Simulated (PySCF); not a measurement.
# CH4AlNO (SMILES C1[NH][AlH][O]1) at 6 levels

Wanted: a comparison of 6 runs (M06-2X/def2-SVPD, PBE/def2-SVPD, PBE0/def2-SVPD, SVWN5/def2-SVPD, TPSS/def2-SVPD, revPBE/def2-SVPD) of CH4AlNO. The job is set up through a Python script.

Program for the calculation: PySCF 2.14.0.

### Step 1. The structure to begin with

CH4AlNO: 8 atoms, total charge 0, spin state singlet. SMILES: `C1[NH][AlH][O]1`. The Al3–H8 distance was set to 2.824 Å, away from the relaxed value. At this shape the atoms don't form one bonded unit as the SMILES string has it.

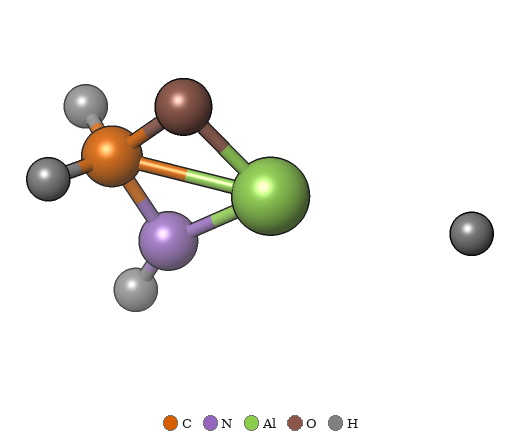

The structure, seen from a chosen angle (carbon orange, nitrogen purple, aluminium green, oxygen brown, hydrogen grey).

### Step 2. The energy at M06-2X/def2-SVPD (run 1)

File input.py:

```python
from pyscf import gto, dft

system = gto.M(
    atom='''
C     -0.357916     1.977233    -0.735109
N      0.472984     1.468333     0.359591
Al    -0.067816    -0.144267    -0.086009
O     -0.924416     0.786133    -1.270109
H      0.228484     2.492133    -1.508609
H     -1.156416     2.646233    -0.385809
H      1.003784     2.102233     0.926391
H      0.166000    -2.878600     0.578000
''',
    basis='def2-svpd',
    verbose=3,
    max_memory=1860,
)

mf = dft.RKS(system)
mf.xc = 'm06-2x'
mf.conv_tol = 1e-10
mf.grids.level = 5
mf.kernel()
if not mf.converged:
    mf = mf.newton().run(mf.mo_coeff, mf.mo_occ)

etot = mf.e_tot
print(f'total energy: {etot:.8f} hartree')
```

Launch:

```bash
OMP_NUM_THREADS=1 python input.py
```

The program printed:

```text
converged SCF energy = -412.551937241613
total energy: -412.55193724 hartree
```

Wall time 44 s (1 thread of Intel Xeon at 2.70GHz, shared host); peak memory 0.71 GiB.

### Step 3. A single-point energy at PBE/def2-SVPD (run 2)

File input.py:

```python
from pyscf import gto, dft

mol = gto.M(
    atom=[
    ('C', (-0.357916, 1.977233, -0.735109)),
    ('N', (0.472984, 1.468333, 0.359591)),
    ('Al', (-0.067816, -0.144267, -0.086009)),
    ('O', (-0.924416, 0.786133, -1.270109)),
    ('H', (0.228484, 2.492133, -1.508609)),
    ('H', (-1.156416, 2.646233, -0.385809)),
    ('H', (1.003784, 2.102233, 0.926391)),
    ('H', (0.166000, -2.878600, 0.578000)),
],
    charge=0,
    max_memory=1860,
    verbose=3,
    basis='def2-svpd',
)

mf = dft.RKS(mol)
mf.xc = 'pbe'
mf.conv_tol = 1e-10
mf.grids.level = 5
mf.kernel()
if not mf.converged:
    mf = mf.newton().run(mf.mo_coeff, mf.mo_occ)

energy = mf.e_tot
print('E = %.10f Eh' % energy)
```

Launch:

```bash
OMP_NUM_THREADS=1 python input.py
```

The program printed:

```text
converged SCF energy = -412.322014932447
E = -412.3220149324 Eh
```

Wall time 32 s (1 thread of Intel Xeon at 2.70GHz, shared host); peak memory 0.65 GiB.

Runs 3 to 5 aren't shown in full; the table further down has their settings and results.

### Step 4. The energy at revPBE/def2-SVPD (run 6)

File calc.py:

```python
from pyscf import gto, dft

mol = gto.M(
    atom='''
C   -0.357916   1.977233  -0.735109
N    0.472984   1.468333   0.359591
Al  -0.067816  -0.144267  -0.086009
O   -0.924416   0.786133  -1.270109
H    0.228484   2.492133  -1.508609
H   -1.156416   2.646233  -0.385809
H    1.003784   2.102233   0.926391
H    0.166000  -2.878600   0.578000
''',
    charge=0,
    verbose=3,
    spin=0,
    max_memory=1860,
    basis='def2-svpd',
)

ks = dft.RKS(mol, xc='revpbe')
ks.grids.level = 5
ks.conv_tol = 1e-10
ks.kernel()
if not ks.converged:
    ks = ks.newton().run(ks.mo_coeff, ks.mo_occ)

e_final = ks.e_tot
print('Final energy', e_final)
```

Launch:

```bash
OMP_NUM_THREADS=1 python calc.py
```

The program printed:

```text
converged SCF energy = -412.550430701792
Final energy -412.5504307017924
```

It took 33 s on 1 thread of Intel Xeon at 2.70GHz, shared host; peak memory 0.65 GiB.

### Step 5. All runs side by side

| run | level | energy (Eh) | dipole moment (D) | HOMO energy (eV) | LUMO energy (eV) | wall time |
| --- | --- | --- | --- | --- | --- | --- |
| 1 | M06-2X/def2-SVPD | -412.551937 | 2.47 | -8.14 | -2.40 | 44 s |
| 2 | PBE/def2-SVPD | -412.322015 | 2.54 | -6.08 | -3.86 | 32 s |
| 3 | PBE0/def2-SVPD | -412.341193 | 2.51 | -7.27 | -3.15 | 26 s |
| 4 | SVWN5/def2-SVPD | -410.263255 | 2.46 | -6.18 | -3.95 | 15 s |
| 5 | TPSS/def2-SVPD | -412.696771 | 2.65 | -6.19 | -3.71 | 57 s |
| 6 | revPBE/def2-SVPD | -412.550431 | 2.58 | -6.05 | -3.80 | 33 s |

### Step 6. What came out

```
            quantity          value
 run 6: total energy  -412.55043 Eh
run 6: dipole moment         2.58 D
  run 6: HOMO energy       -6.05 eV
  run 6: LUMO energy       -3.80 eV
run 6: HOMO–LUMO gap        2.25 eV
```

In words: The dipole moment runs from 2.46 D (SVWN5/def2-SVPD) to 2.65 D (TPSS/def2-SVPD). The HOMO–LUMO gap runs from 2.23 eV (PBE/def2-SVPD) to 5.73 eV (M06-2X/def2-SVPD). Totals of different functionals can't be ranked against each other. All runs together took 3.4 min, the longest 57 s.
